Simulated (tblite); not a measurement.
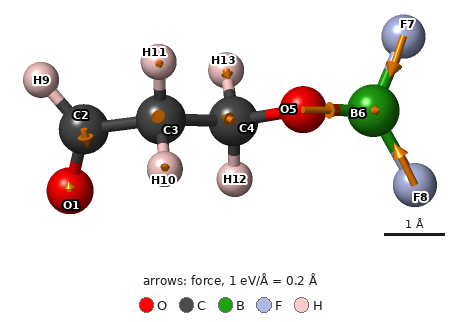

Starting geometry of C₃H₅BF₂O₂ with the computed forces as orange arrows. A ball-and-stick model, seen at a tilt.

Level of theory: tblite 0.8.0, GFN2-xTB geometry optimisation, gas phase. 

What follows when this structure is relaxed?

It isn't relaxed: the largest force vector, on F atoms, is 3.96 eV/Å. The final displacements follow the starting forces only in part (cosine between the two patterns 0.33). After 111 geometry steps the energy has fallen by 160.3 kJ/mol. The atom that moves furthest after the best rigid fit is F8 (1.53 Å). Largest moves by element: F 1.53 Å, O 1.04 Å, H 0.95 Å, C 0.50 Å, B 0.20 Å. Near-neighbour distances that change, for instance: O5–B6 1.467 → 1.316 Å, B6–F8 1.450 → 1.318 Å, B6–F7 1.445 → 1.329 Å, C4–H13 1.136 → 1.094 Å. Among the angles between lasting bonds that change: C4–O5–B6 109.0° → 125.1°, C3–C2–H9 119.1° → 113.0°, O1–C2–C3 120.6° → 125.5°. Among other motions, groups turn about O5–B6 by about 90°, C4–O5 by about 70°, C2–C3 by about 65°. The run took 0.93 s on 1 thread of Arm Neoverse N1 (shared host).
